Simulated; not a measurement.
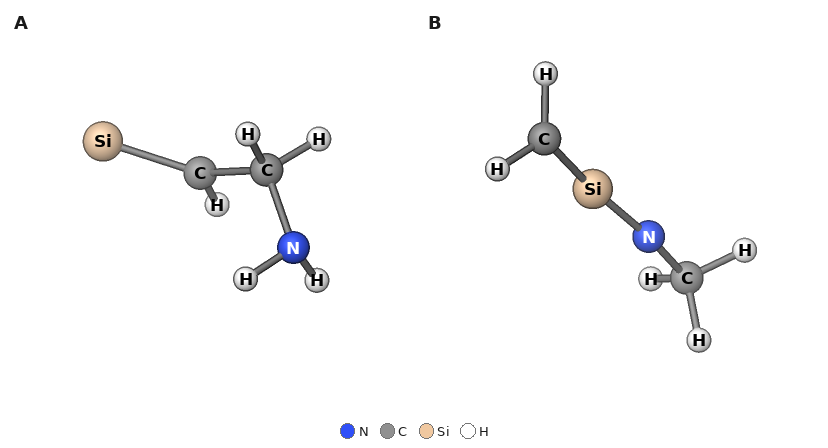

2 stationary structures of one formula. Geometries: PBE0-D4/def2-TZVP. Electronic energies: PBE0-D4/def2-TZVP, without zero-point energy. No frequency run is at hand to confirm each as a minimum. Each is one conformer, not always the lowest.

Question: Which is lowest in energy, and by how much?

Answer: A is lowest; B lies 23.1 kJ/mol above it.

Timing: of two timed runs behind this (PBE0-D4/def2-TZVP; inputs of 9 atoms), the shorter needed 34 s of wall time and the longer 35 s, on 2 threads of Arm Neoverse V1. The hosts were shared, and the program was a development build.
